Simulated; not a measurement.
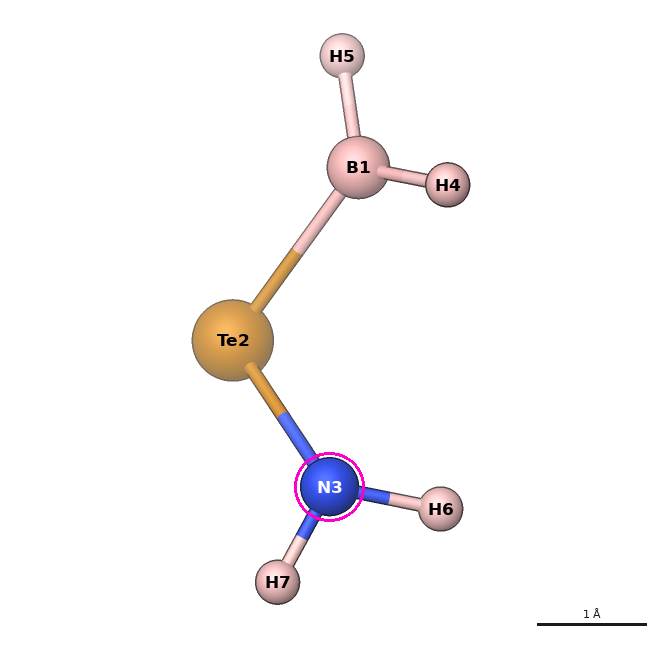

Figure made from data computed with an electronic-structure code.

Orthographic view. Distant atoms are faded towards the background colour. Geometry: atoms displaced at random (about 0.05 Å) from a stationary point of GFN2-xTB.

Which atoms are bonded to the circled atom?

The circled atom is N3; it is bonded to Te2, H6, H7.

Which two atoms are farthest apart in space?

H5 and H7, 5.00 Å.

What is the shortest path along bonds from the circled atom to H5?

N3–Te2–B1–H5, 3 bonds; through space the two are 4.11 Å apart.

The run behind this (7 atoms in its input) took 73 s of wall time on 4 threads (processor not recorded). The program was a development build.
